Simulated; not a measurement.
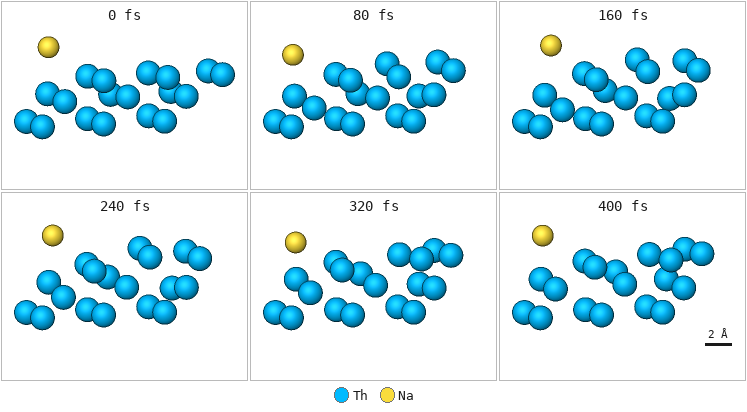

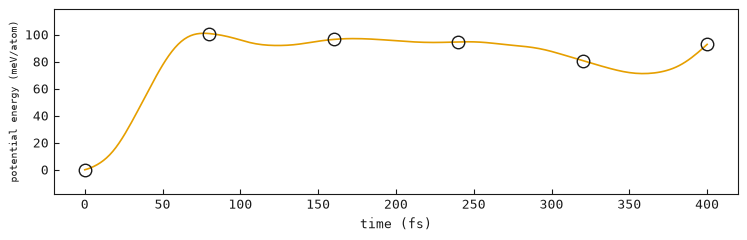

A Born-Oppenheimer molecular dynamics run of Na on Th(110) (19 atoms in the cell), 400 fs long. Frames and the history of the run. The picture is a spheres-only view of the simulation cell, with the vacuum cut short, seen slightly off an axis. Atoms that leave the cell re-enter on the other side.

Theory: DFT PBE, scalar-relativistic, plane waves, PAW. Run with plane-wave cutoff 150 eV; k-point mesh 1 × 2 × 1; Fermi-Dirac smearing 0.05 eV; 6 atoms held fixed; constant energy (NVE); velocities drawn for 2400 K; time step 2 fs.

Input
```yaml
crystal:
  lattice:
    - [15.24, 0.0, 0.0]
    - [0.0, 7.184205, 0.0]
    - [0.0, 0.0, 15.592102]
  atoms:
    - { symbol: Th, position: [0.0, 0.0, 0.064135] }
    - { symbol: Th, position: [0.3333333, 0.0, 0.064135] }
    - { symbol: Th, position: [0.6666667, 0.0, 0.064135] }
    - { symbol: Th, position: [0.0, 0.5, 0.064135] }
    - { symbol: Th, position: [0.3333333, 0.5, 0.064135] }
    - { symbol: Th, position: [0.6666667, 0.5, 0.064135] }
    - { symbol: Th, position: [0.16542961, 0.24846153, 0.17082307] }
    - { symbol: Th, position: [0.50925279, 0.24920788, 0.17989326] }
    - { symbol: Th, position: [0.82804595, 0.24907289, 0.16917477] }
    - { symbol: Th, position: [0.16177557, 0.7656912, 0.18215342] }
    - { symbol: Th, position: [0.50477139, 0.76213514, 0.16503788] }
    - { symbol: Th, position: [0.83337888, 0.76224069, 0.16590601] }
    - { symbol: Th, position: [-0.01487002, 0.0152395, 0.28448465] }
    - { symbol: Th, position: [0.33676919, 0.00833324, 0.28191726] }
    - { symbol: Th, position: [0.68397799, 0.00035551, 0.28416246] }
    - { symbol: Th, position: [-0.00623865, 0.51089669, 0.27585107] }
    - { symbol: Th, position: [0.33709584, 0.51830568, 0.27669392] }
    - { symbol: Th, position: [0.66959864, 0.52560917, 0.2787303] }
    - { symbol: Na, position: [0.16484096, 0.75483135, 0.41747771] }
basis:
  ecutwfc: 150.0
kpoints:
  mp_grid: { grid: [1, 2, 1] }
hamiltonian:
  xc: pbe
scf:
  occupations: { method: fermi_dirac, width: 0.05 }
  lower_state_search: "off"
  max_iter: 67
md:
  timestep: 2
  n_steps: 200
  ensemble: nve
  temperature: 2400.0
  initial_velocities: maxwell_boltzmann
  seed: 61273
  constraints: [{ sites: [0, 1, 2, 3, 4, 5] }]
```

Command:
```bash
dft run input.yaml --threads 4 --pin off --max-ram 10240MiB --backend cpu --events-out ev --progress --plain --runs-dir out
```

Question: What do the frames and curves show?

Answer: In the second half of the run the atoms are, in the root-mean-square, this far from where they began (common drift taken out): Na 1.03 Å, Th 0.75 Å. Against the typical shortest distance between atoms in the first frame, about 3.4 Å these are large excursions, but over 400 fs one can't yet tell strong vibration from the start of diffusion. The mean temperature in the second half is 1431 K (standard deviation 99 K). The potential energy still changes at the end, so equilibrium isn't shown. The potential energy in the second half lies on average 85.7 meV per atom above the first frame. The plane-wave cutoff is below what these potentials need, so energies and forces are off.

Limits of the set-up: the k-point mesh may be coarse for a cell with partly filled bands; the cutoff lies below the recommended one; the periodic images lie only 7.2 Å apart, so the values are limited by the cell's size.

The run took 3.7 min on 4 threads of Intel(R) Xeon(R) Platinum 8488C (Sapphire Rapids), with other jobs on the host, peak memory 1 GiB.
